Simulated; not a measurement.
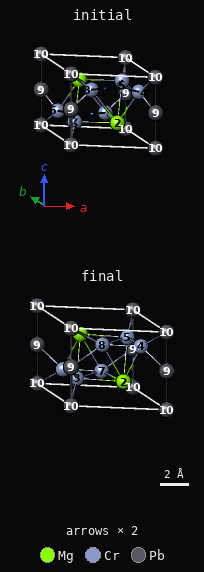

The structure of a crystal of MgCr3Pb (built on the hexagonal perovskite (2H) type) (coarse preliminary run) before (top) and after (bottom) a relaxation, at one scale. The blue arrows give the displacements (the part carried along by the change of the cell is left out), magnified 2 times.

Style: ball-and-stick. Shown: the cell of the calculation, slightly off an axis.

Case: hexagonal perovskite (2H) type (P6_3/mmc, No. 194).

Computed with DFT PBE, scalar-relativistic, plane waves, PAW.

The input:
```yaml
crystal:
  lattice:
    - [6.1499172143, 0.0, 0.0]
    - [-3.0749586071, 5.3259845387, 0.0]
    - [0.0, 0.0, 5.2541921493]
  atoms:
    - { symbol: Mg, position: [0.3333333333, 0.6666666667, 0.75] }
    - { symbol: Mg, position: [0.6666666667, 0.3333333333, 0.25] }
    - { symbol: Cr, position: [0.146, 0.2919999999, 0.25], spin: 0.91 }
    - { symbol: Cr, position: [0.854, 0.146, 0.75], spin: 0.91 }
    - { symbol: Cr, position: [0.854, 0.7080000001, 0.75], spin: 0.91 }
    - { symbol: Cr, position: [0.146, 0.854, 0.25], spin: 0.91 }
    - { symbol: Cr, position: [0.7080000001, 0.854, 0.25], spin: 0.91 }
    - { symbol: Cr, position: [0.2919999999, 0.146, 0.75], spin: 0.91 }
    - { symbol: Pb, position: [0.0, 0.0, 0.5] }
    - { symbol: Pb, position: [0.0, 0.0, 0.0] }
basis:
  ecutwfc: 420
kpoints:
  mp_grid: { grid: [3, 3, 4] }
hamiltonian:
  xc: pbe
scf:
  occupations: { method: gaussian, width: 0.1 }
  lower_state_search: "off"
output:
  forces: true
  stress: true
  eigenvalues: true
  populations: true
magnetization:
  spin_polarized: true
relax:
  adjacent_minimum: "off"
  f_tol: 0.04
  max_steps: 70
  cell: { stress_tol: 0.4 }
```

Command:
```bash
dft run input.yaml --threads 1 --pin off --max-ram 2560MiB --backend cpu --events-out ev --progress --plain --runs-dir out
```

### Describe what moved and what it gained.

The largest moves relative to the cell, 0.64 Å, are those of Cr3, Cr4, Cr5, Cr6, Cr7 and Cr8. Cr7 goes along [−2 −1 0]. Mg and Pb stay in place. Cell: a = b 6.150 → 6.954 Å (+13.1 %), c 5.254 → 5.746 Å (+9.4 %). Volume +39.8 %. Near-neighbour distances that change, for instance: Cr3–Cr6 2.694 → 4.158 Å, Cr3–Pb10 2.036 → 2.798 Å, Cr3–Cr6 (another image) 3.456 → 2.796 Å, Mg1–Cr4 3.083 → 3.499 Å. New bonds form, among them: Cr3–Cr6 (3.46 → 2.80 Å), Cr3–Cr7 (3.46 → 2.80 Å), Cr4–Cr5 (3.46 → 2.80 Å), Cr4–Cr8 (3.46 → 2.80 Å). Bond angles that change, for instance: Pb9–Cr6–Pb10 80.4° → 61.8°, Mg1–Cr6–Pb9 167.4° → 150.2°, Mg1–Cr6–Mg1 105.6° → 121.3°. The space group stays P6_3/mmc (No. 194). Over 8 accepted moves (10 points after the start) the energy falls by 38.487 eV per cell of the calculation. The largest force component goes from 20 to 0.0069 eV/Å. Pressure: 93.88 GPa at the start and −0.12 GPa at the end. At 2 points the geometry stayed and the basis and grid were re-selected for the new cell (energy shift of 0.172 eV per cell of the calculation at most each time). The run may lie on a higher electronic state than the lowest, so the end point isn't shown to be the ground-state structure. Cost: 14 min on 1 thread of Arm Neoverse N1, with other jobs on the host, peak memory 1 GiB.
